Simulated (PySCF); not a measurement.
**KF (SMILES [F][K]) at M06-2X/STO-3G**

What is the vertical singlet–triplet gap of KF at M06-2X/STO-3G? 

Program for the calculation: PySCF 2.14.0.

8 further runs of the same task are left out: 1 that didn't finish, 7 set aside as unsound or not needed.

## Step 1: Starting point

The species is KF (2 atoms), meant as a singlet with charge 0. As SMILES, `[F][K]`. The coordinates come from a PBE0-D4/def2-TZVP relaxation.

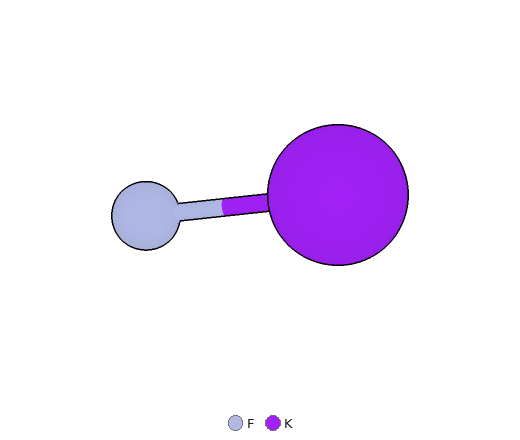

The structure, seen from a chosen angle (fluorine light blue, potassium purple).

## Step 2: A single-point energy at M06-2X/STO-3G

Input file calc.py:

```python
from pyscf import gto, dft

mol = gto.Mole()
mol.atom = '''
F      1.787870    -0.684837     0.888927
K     -1.732123     0.571075    -0.881179
'''
mol.unit = 'bohr'
mol.charge = 0
mol.spin = 0
mol.basis = 'sto-3g'
mol.max_memory = 1860
mol.verbose = 3
mol.build()

mf = dft.RKS(mol)
mf.xc = 'm06-2x'
mf.grids.level = 5
mf.conv_tol = 1e-10
mf.kernel()
if not mf.converged:
    mf = mf.newton().run(mf.mo_coeff, mf.mo_occ)

e_tot = mf.e_tot
print('E = %.10f Eh' % e_tot)
```

Run with:

```sh
OMP_NUM_THREADS=1 python calc.py
```

What it wrote:

```text
converged SCF energy = -692.121242757089
E = -692.1212427571 Eh
```

It took 2.5 s on 1 thread of Arm Neoverse V1, shared host; peak memory 0.18 GiB.

## Step 3: The triplet, same level

Input file mol.xyz:

```xyz
2
FK
F      0.946100    -0.362400     0.470400
K     -0.916600     0.302200    -0.466300
```

Input file calc.py:

```python
from pyscf import gto, dft

mol = gto.M(
    atom='mol.xyz',
    basis='sto-3g',
    charge=0,
    spin=2,
    verbose=3,
    max_memory=1860,
)

mf = dft.UKS(mol, xc='m06-2x')
mf.conv_tol = 1e-10
mf.grids.level = 5
mf.kernel()
if not mf.converged:
    mf = mf.newton().run(mf.mo_coeff, mf.mo_occ)

e_final = mf.e_tot
print(f'total energy: {e_final:.8f} hartree')
```

Run with:

```sh
OMP_NUM_THREADS=1 python calc.py
```

What it wrote:

```text
WARN: HOMO -0.0626446559217497 >= LUMO -0.521845554294271

converged SCF energy = -692.051270266138  <S^2> = 2.0005731  2S+1 = 3.000382
total energy: -692.05127027 hartree
```

It took 3.9 s on 1 thread of Arm Neoverse V1, shared host; peak memory 0.19 GiB.

## Step 4: What came out

Level: M06-2X/STO-3G.

```
                                        quantity          value
                           singlet: total energy  -692.12124 Eh
                          singlet: dipole moment         4.68 D
                            singlet: HOMO energy       -3.13 eV
                            singlet: LUMO energy        2.45 eV
                          singlet: HOMO–LUMO gap        5.58 eV
                           triplet: total energy  -692.05127 Eh
                          triplet: dipole moment         2.04 D
     triplet: HOMO energy (highest over α and β)       -0.76 eV
      triplet: LUMO energy (lowest over α and β)       -0.38 eV
                                   triplet: ⟨S²⟩          2.001
vertical energy of the triplet above the singlet       1.904 eV
```

**Reading.** At this shape the triplet lies 1.90 eV (184 kJ/mol) above the singlet. In a minimal basis such a difference can be off by several eV, whatever the method.
